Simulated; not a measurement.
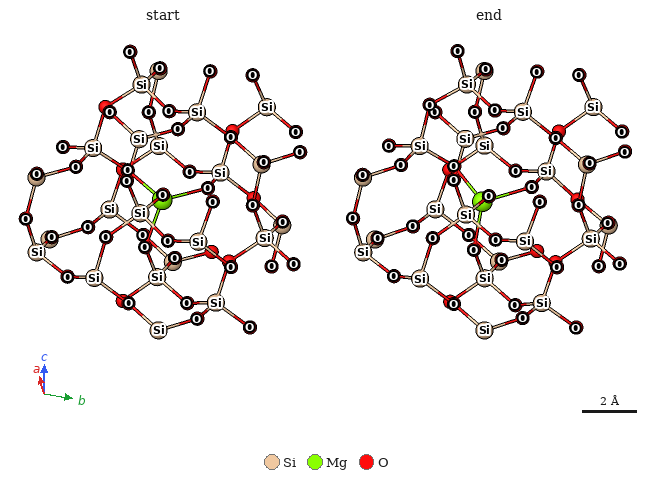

The structure of a defect cell of composition Si23MgO48 before (left) and after (right) a relaxation, at one scale.

A ball-and-stick model of the atoms within 5.8 Å of the atom that moves most (axes of the cell of the calculation (origin shifted)), seen from a free direction.

The atoms of the start lie slightly off their symmetric places, so part of the fall in energy undoes that.

All numbers below come from an electronic-structure code, DFT, HSE06, PAW, plane waves. (plane-wave cutoff 420 eV; k-point mesh 1 × 1 × 1; mesh shifted by (0.25, 0.25, 0.25); collinear spin; atoms relaxed in a fixed cell; force threshold 0.03 eV/Å; at most 80 steps)

Question: Describe what moved and what it gained.

Answer: The energy falls by 0.443 eV per cell of the calculation in 10 geometry steps. The largest force component goes from 0.8 to 0.022 eV/Å. The largest move is that of the Mg atom, 0.27 Å along [−1 −1 0]. Largest moves by element: Mg 0.27 Å, O 0.15 Å, Si 0.08 Å. The lattice vectors keep their values. Among the contacts that change: Mg–O 1.895 → 1.996 Å, Mg–O 1.904 → 1.825 Å, O–Si 1.604 → 1.671 Å, O–Si 1.606 → 1.562 Å. Among the angles between lasting bonds that change: O–Mg–O 102.6° → 124.5°, O–Mg–O 109.8° → 98.3°, Si–O–Si 136.2° → 144.2°.

Timing: the HSE06 relaxation behind this (72 atoms in its input) took 1.7 min (wall time) on one NVIDIA GB200 GPU, with 8 threads of Arm Neoverse V2. The command was `dft run in.yaml --threads 8 --pin off --max-ram 118750MiB --runs-dir r --events-out ev --progress --plain --backend cuda --devices 0, --max-vram 170GiB`. The host was shared, so the time is rough. The program was a development build.
